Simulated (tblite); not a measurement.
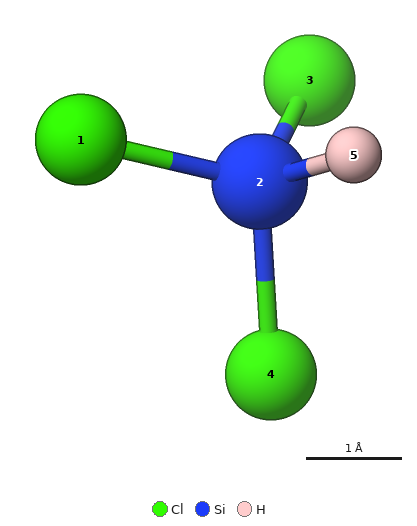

**Figure 1.** The input geometry (ball-and-stick view, seen at a tilt; atoms are numbered from 1 in the order of the input).

Geometry relaxation, with input and output: SiHCl3

SiHCl3, computed with GFN2-xTB geometry optimisation, gas phase (tblite 0.8.0).

### The input
```
{"job": {"xc": "GFN2-xTB", "basis": "xTB", "kind": "relax"}, "charge": 0, "multiplicity": 1}
Cl    -1.336600    -1.423200    -0.640100
Si    -0.026400     0.010400     0.070500
Cl    -0.461700     1.909300    -0.516200
Cl     1.923700    -0.402900    -0.581100
H     -0.064500    -0.082200     1.598200
```

The first line tells a small driver script what to run in tblite; the rest is the geometry in Å.

Launched with:
```bash
OMP_NUM_THREADS=1 python <driver script> task.json out
```

### What the program printed
```
step      E/eV     max force
  0    -435.78730    1.193
  1    -435.84476    0.911
  2    -435.91879    0.814
  3    -435.93283    0.202
  4    -435.93463    0.137
  5    -435.93588    0.095
  6    -435.93649    0.105
  7    -435.93845    0.156
  8    -435.93993    0.148
  9    -435.94099    0.087
 10    -435.94129    0.044
 11    -435.94139    0.030
 12    -435.94145    0.035
 13    -435.94156    0.048
 14    -435.94167    0.047
 15    -435.94175    0.026
 16    -435.94177    0.006
 17    -435.94177    0.002
```

### Trajectory as extended XYZ (Å, eV, eV/Å), 12 frames, from step=0 to step=17
```
5
Properties=species:S:1:pos:R:3:forces:R:3 step=0 energy=-435.78730
Cl   -1.3366   -1.4232   -0.6401    0.5840   0.7060   0.2190
Si   -0.0264    0.0104    0.0705    0.3850  -0.3760   0.5410
Cl   -0.4617    1.9093   -0.5162    0.0270  -0.5850   0.1140
Cl    1.9237   -0.4029   -0.5811   -1.0440   0.1610   0.3150
H    -0.0645   -0.0822    1.5982    0.0480   0.0960  -1.1880
5
Properties=species:S:1:pos:R:3:forces:R:3 step=1 energy=-435.84476
Cl   -1.3282   -1.4132   -0.6370    0.4910   0.5960   0.1790
Si   -0.0209    0.0050    0.0782    0.3050  -0.2550   0.3460
Cl   -0.4613    1.9010   -0.5146    0.0160  -0.5330   0.1120
Cl    1.9088   -0.4006   -0.5766   -0.8590   0.1170   0.2690
H    -0.0638   -0.0808    1.5812    0.0480   0.0750  -0.9070
5
Properties=species:S:1:pos:R:3:forces:R:3 step=3 energy=-435.93283
Cl   -1.3002   -1.3786   -0.6272    0.0990   0.1580  -0.0080
Si   -0.0049   -0.0071    0.0907    0.0080   0.0620  -0.0980
Cl   -0.4610    1.8688   -0.5077   -0.0590  -0.1890   0.0380
Cl    1.8616   -0.3950   -0.5617   -0.0810  -0.0520   0.0390
H    -0.0611   -0.0766    1.5371    0.0330   0.0210   0.0280
5
Properties=species:S:1:pos:R:3:forces:R:3 step=4 energy=-435.93463
Cl   -1.2973   -1.3745   -0.6268    0.0490   0.1040  -0.0330
Si   -0.0040   -0.0068    0.0895   -0.0040   0.0560  -0.0360
Cl   -0.4618    1.8643   -0.5067   -0.0740  -0.1140   0.0160
Cl    1.8581   -0.3955   -0.5603   -0.0050  -0.0660   0.0150
H    -0.0605   -0.0761    1.5357    0.0340   0.0210   0.0390
5
Properties=species:S:1:pos:R:3:forces:R:3 step=6 energy=-435.93649
Cl   -1.2927   -1.3660   -0.6287   -0.0240   0.0210  -0.0660
Si   -0.0031   -0.0042    0.0880    0.0260  -0.0050   0.0830
Cl   -0.4669    1.8557   -0.5055   -0.0960   0.0330  -0.0270
Cl    1.8553   -0.3996   -0.5586    0.0580  -0.0690  -0.0050
H    -0.0581   -0.0745    1.5360    0.0360   0.0210   0.0140
5
Properties=species:S:1:pos:R:3:forces:R:3 step=7 energy=-435.93845
Cl   -1.2898   -1.3558   -0.6353   -0.0500  -0.0210  -0.0640
Si   -0.0010   -0.0007    0.0906    0.0800  -0.0770   0.0960
Cl   -0.4790    1.8484   -0.5059   -0.0880   0.1200  -0.0460
Cl    1.8574   -0.4091   -0.5573    0.0220  -0.0410   0.0120
H    -0.0531   -0.0714    1.5392    0.0360   0.0180   0.0030
5
Properties=species:S:1:pos:R:3:forces:R:3 step=9 energy=-435.94099
Cl   -1.2882   -1.3413   -0.6493   -0.0250  -0.0230  -0.0210
Si    0.0060    0.0012    0.0982    0.0540  -0.0670  -0.0130
Cl   -0.5026    1.8434   -0.5089   -0.0210   0.0700  -0.0130
Cl    1.8624   -0.4263   -0.5547   -0.0400   0.0090   0.0390
H    -0.0432   -0.0657    1.5459    0.0320   0.0120   0.0080
5
Properties=species:S:1:pos:R:3:forces:R:3 step=10 energy=-435.94129
Cl   -1.2888   -1.3405   -0.6513   -0.0110  -0.0110  -0.0090
Si    0.0078    0.0001    0.0989    0.0090  -0.0260  -0.0300
Cl   -0.5056    1.8446   -0.5096   -0.0020   0.0190   0.0040
Cl    1.8625   -0.4279   -0.5537   -0.0280   0.0090   0.0330
H    -0.0415   -0.0649    1.5469    0.0300   0.0100   0.0020
5
Properties=species:S:1:pos:R:3:forces:R:3 step=12 energy=-435.94145
Cl   -1.2897   -1.3415   -0.6519   -0.0050  -0.0050  -0.0070
Si    0.0082   -0.0015    0.0978   -0.0320   0.0110  -0.0100
Cl   -0.5056    1.8461   -0.5095    0.0050  -0.0150   0.0130
Cl    1.8614   -0.4274   -0.5520    0.0060  -0.0010   0.0170
H    -0.0398   -0.0643    1.5468    0.0260   0.0090  -0.0130
5
Properties=species:S:1:pos:R:3:forces:R:3 step=13 energy=-435.94156
Cl   -1.2904   -1.3420   -0.6528   -0.0050  -0.0040  -0.0060
Si    0.0075   -0.0022    0.0967   -0.0410   0.0220   0.0100
Cl   -0.5059    1.8464   -0.5089    0.0050  -0.0180   0.0110
Cl    1.8606   -0.4274   -0.5500    0.0220  -0.0050   0.0060
H    -0.0374   -0.0634    1.5463    0.0190   0.0070  -0.0210
5
Properties=species:S:1:pos:R:3:forces:R:3 step=15 energy=-435.94175
Cl   -1.2920   -1.3421   -0.6561   -0.0030  -0.0020  -0.0010
Si    0.0047   -0.0026    0.0951   -0.0160   0.0110   0.0180
Cl   -0.5081    1.8458   -0.5074   -0.0010  -0.0040   0.0010
Cl    1.8604   -0.4288   -0.5451    0.0190  -0.0050  -0.0050
H    -0.0305   -0.0608    1.5448    0.0010   0.0000  -0.0140
5
Properties=species:S:1:pos:R:3:forces:R:3 step=17 energy=-435.94177
Cl   -1.2922   -1.3419   -0.6566   -0.0010   0.0010   0.0010
Si    0.0041   -0.0022    0.0955    0.0010   0.0000   0.0000
Cl   -0.5087    1.8455   -0.5073   -0.0010   0.0010   0.0000
Cl    1.8611   -0.4293   -0.5449    0.0020   0.0000   0.0010
H    -0.0299   -0.0606    1.5446    0.0000  -0.0010  -0.0010
```

### Key numbers

| quantity | value |
| --- | --- |
| outcome | converged |
| total energy | −435.9418 eV |
| hardware | 1 CPU thread, shared host |
| peak memory | 0.18 GiB |

Run time: the GFN2-xTB geometry optimisation behind this (5 atoms in its input) took 0.12 s on one thread of AMD EPYC 7B13. The machine was shared, so the time is rough.
